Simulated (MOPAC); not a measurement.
# MNDO run of CH2ClF3Si (SMILES FC(F)(F)[SiH2]Cl)

What is the electrostatic solvation energy at fixed shape (COSMO, dmf) of CH2ClF3Si at MNDO? 

The calculation is run with MOPAC 23.2.5.

1 further run of the same task is left out (set aside as unsound or not needed).

**1. The molecule**

CH2ClF3Si: 8 atoms, total charge 0, spin state singlet. SMILES: `FC(F)(F)[SiH2]Cl`. The coordinates come from a GFN2-xTB relaxation.

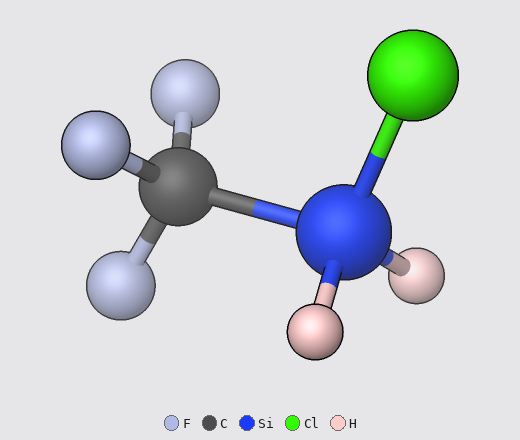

The structure, seen from a chosen angle (fluorine light blue, carbon dark grey, silicon blue, chlorine green, hydrogen pink).

**2. Energy and forces at MNDO**

Input file ch2clf3si.mop:

```
MNDO 1SCF BONDS DISP GRADIENTS AUX(PRECISION=6) THREADS=1
CH2ClF3Si

F 0.296460 1 -0.653780 1 1.762820 1
C 0.634090 1 -0.522290 1 0.464200 1
F 0.818190 1 -1.774960 1 0.000570 1
F 1.848750 1 0.061920 1 0.448670 1
Si -0.698650 1 0.465880 1 -0.573480 1
Cl -0.839360 1 2.259560 1 0.264320 1
H -0.148340 1 0.494720 1 -1.921230 1
H -1.911130 1 -0.331040 1 -0.445870 1
```

Command:

```bash
mopac ch2clf3si.mop
```

ch2clf3si.out:

```text
MOPAC v23.2.5
MNDO CALCULATION RESULTS
[...]
           Empirical Formula: C H2 F3 Si Cl  =     8 atoms
      MOLECULAR POINT GROUP   :   Cs
[...]
     SCF FIELD WAS ACHIEVED
[...]
                              SUM =       -194.69627 KCAL/MOL = FINAL HEAT OF FORMATION
          TOTAL ENERGY            =      -2039.10843 EV
          ELECTRONIC ENERGY       =      -5400.28655 EV
          CORE-CORE REPULSION     =       3361.17812 EV
          COSMO AREA              =        133.27 SQUARE ANGSTROMS
          COSMO VOLUME            =        127.14 CUBIC ANGSTROMS
          GRADIENT NORM           =        129.26188          =       45.70098 PER ATOM
          IONIZATION POTENTIAL    =         12.433075 EV
          HOMO LUMO ENERGIES (EV) =        -12.433 -0.696
          NO. OF FILLED LEVELS    =         19
          MOLECULAR WEIGHT        =        134.5605         POINT GROUP:  Cs
[...]
                             CARTESIAN COORDINATES
   1    F        0.296460000    -0.653780000     1.762820000
   2    C        0.634090000    -0.522290000     0.464200000
   3    F        0.818190000    -1.774960000     0.000570000
   4    F        1.848750000     0.061920000     0.448670000
   5   Si       -0.698650000     0.465880000    -0.573480000
   6   Cl       -0.839360000     2.259560000     0.264320000
   7    H       -0.148340000     0.494720000    -1.921230000
   8    H       -1.911130000    -0.331040000    -0.445870000
           Empirical Formula: C H2 F3 Si Cl  =     8 atoms
      MOLECULAR POINT GROUP   :   Cs
[...]
              NET ATOMIC CHARGES AND DIPOLE CONTRIBUTIONS
  ATOM NO.   TYPE          CHARGE      No. of ELECS.   s-Pop       p-Pop
    1          F          -0.242842        7.2428     1.89129     5.35155
    2          C           0.226018        3.7740     1.28817     2.48581
    3          F          -0.246231        7.2462     1.89120     5.35503
    4          F          -0.242769        7.2428     1.89120     5.35157
    5         Si           1.496080        2.5039     1.05157     1.45235
    6         Cl          -0.428519        7.4285     1.98227     5.44625
    7          H          -0.280909        1.2809     1.28091
    8          H          -0.280827        1.2808     1.28083
 DIPOLE           X         Y         Z       TOTAL
 POINT-CHG.    -3.296     0.699    -3.547     4.892
 HYBRID         0.691    -0.413     0.592     0.999
 SUM           -2.605     0.286    -2.955     3.950
[...]
 * JOB ENDED NORMALLY *
[...]
```

Run time: 0.04 s. Hardware: 1 thread of AMD EPYC 7R43 (Zen 3), shared host.

**3. Energy and gradient at MNDO (COSMO dmf)**

Input file input.mop:

```
MNDO 1SCF CHARGE=0 SINGLET MOZYME GRADIENTS EPS=37.2 AUX(PRECISION=9) THREADS=1
CH2ClF3Si

F
C 1 r2
F 2 r3 1 a3
F 2 r4 1 a4 3 d4
Si 2 r5 4 a5 3 d5
Cl 5 r6 2 a6 4 d6
H 5 r7 2 a7 4 d7
H 5 r8 7 a8 2 d8

r2 1.348220
r3 1.348343
a3 105.949260
r4 1.347940
a4 106.202460
d4 -112.432450
r5 1.956899
a5 112.876130
d5 -123.354890
r6 1.984690
a6 106.308570
d6 -60.747560
r7 1.456057
a7 104.088920
d7 59.432900
r8 1.456528
a8 113.988380
d8 -112.783220
```

Command:

```bash
mopac input.mop
```

input.out:

```text
MOPAC v23.2.5
MNDO CALCULATION RESULTS
[...]
           Empirical Formula: C H2 F3 Si Cl  =     8 atoms
      MOLECULAR POINT GROUP   :   Cs
[...]
     SCF FIELD WAS ACHIEVED
[...]
          FINAL HEAT OF FORMATION =       -203.08658 KCAL/MOL =    -849.71424 KJ/MOL
          VAN DER WAALS AREA      =        133.36 SQUARE ANGSTROMS
          DIELECTRIC ENERGY       =         -0.39384 EV
          COSMO AREA              =        133.36 SQUARE ANGSTROMS
          COSMO VOLUME            =        127.67 CUBIC ANGSTROMS
          GRADIENT NORM           =         91.88492          =       32.48623 PER ATOM
          NO. OF FILLED LEVELS    =         19
          MOLECULAR WEIGHT        =        134.5605         POINT GROUP:  Cs
[...]
                             CARTESIAN COORDINATES
   1    F        0.000000000     0.000000000     0.000000000
   2    C        1.348220000     0.000000000     0.000000000
   3    F        1.718725744     1.296439100     0.000000000
   4    F        1.724338847    -0.493936007    -1.196454796
   5   Si        2.110345944    -0.990775899     1.505649647
   6   Cl        1.443065863    -2.852793339     1.342484872
   7    H        3.549137672    -0.869704449     1.317708022
   8    H        1.606071236    -0.294457998     2.681371643
           Empirical Formula: C H2 F3 Si Cl  =     8 atoms
              NET ATOMIC CHARGES AND DIPOLE CONTRIBUTIONS
  ATOM NO.   TYPE          CHARGE      No. of ELECS.   s-Pop       p-Pop
    1          F          -0.256807        7.2568     1.89015     5.36666
    2          C           0.218391        3.7816     1.29985     2.48175
    3          F          -0.253669        7.2537     1.89003     5.36364
    4          F          -0.256361        7.2564     1.89003     5.36633
    5         Si           1.571136        2.4289     1.04970     1.37917
    6         Cl          -0.474512        7.4745     1.98133     5.49318
    7          H          -0.274483        1.2745     1.27448
    8          H          -0.273695        1.2737     1.27370
 DIPOLE           X         Y         Z       TOTAL
 POINT-CHG.     3.043    -0.413     4.514     5.459
 HYBRID        -0.498     0.405    -0.885     1.093
 SUM            2.545    -0.008     3.629     4.432
[...]
 * JOB ENDED NORMALLY *
[...]
```

Run time: 0.04 s. Hardware: 1 thread of AMD EPYC 7R43 (Zen 3), shared host.

**4. Summary of results**

Level: MNDO.

```
                                            quantity            value
                             gas phase: total energy     -74.93585 Eh
                            gas phase: dipole moment           3.95 D
                              gas phase: HOMO energy        -12.43 eV
                              gas phase: LUMO energy         -0.70 eV
                            gas phase: HOMO–LUMO gap         11.74 eV
gas phase: heat of formation at this unrelaxed shape  -194.7 kcal/mol
                 gas phase: largest force on an atom       3.977 eV/Å
                       COSMO, dmf: heat of formation  -203.1 kcal/mol
    energy change from gas to solvent at fixed shape        -0.364 eV
```

In words: The solvent model (COSMO, dmf) lowers the energy by 0.36 eV (−8.4 kcal/mol) at the same shape. It holds the electrostatic part alone, without cavity or dispersion terms. The largest force (gas phase) is 3.98 eV/Å: the shape isn't a stationary point for this species at this level.
